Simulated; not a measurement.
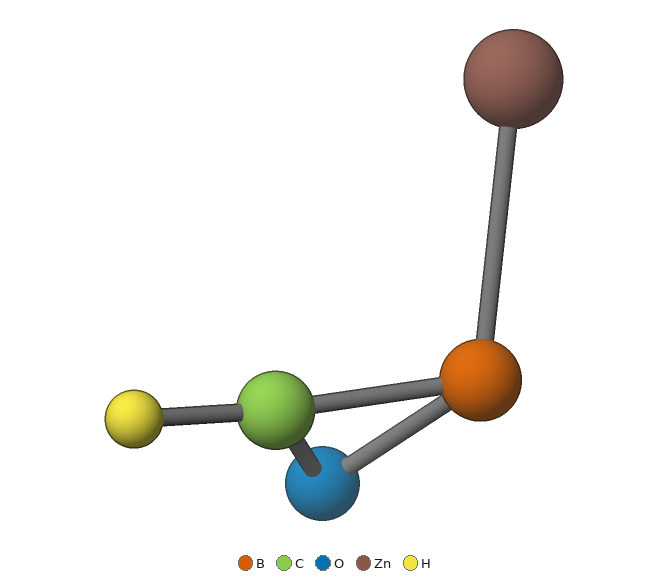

The geometry was computed by an optimisation with PBE0-D4/def2-TZVP. No frequency run is at hand to confirm it as a minimum. Method: RKS PBE0-D4/def2-TZVPP.

Question: Estimate the HOMO energy (Kohn–Sham orbital).

Answer: −5.12 eV.

Question: Estimate the LUMO energy (Kohn–Sham orbital).

Answer: −2.98 eV.

Time and hardware: the PBE0-D4/def2-TZVPP run behind this (5 atoms in its input) needed 3.3 s of wall time on 2 threads of Arm Neoverse V1. The host was shared with other jobs. The program was a development build.
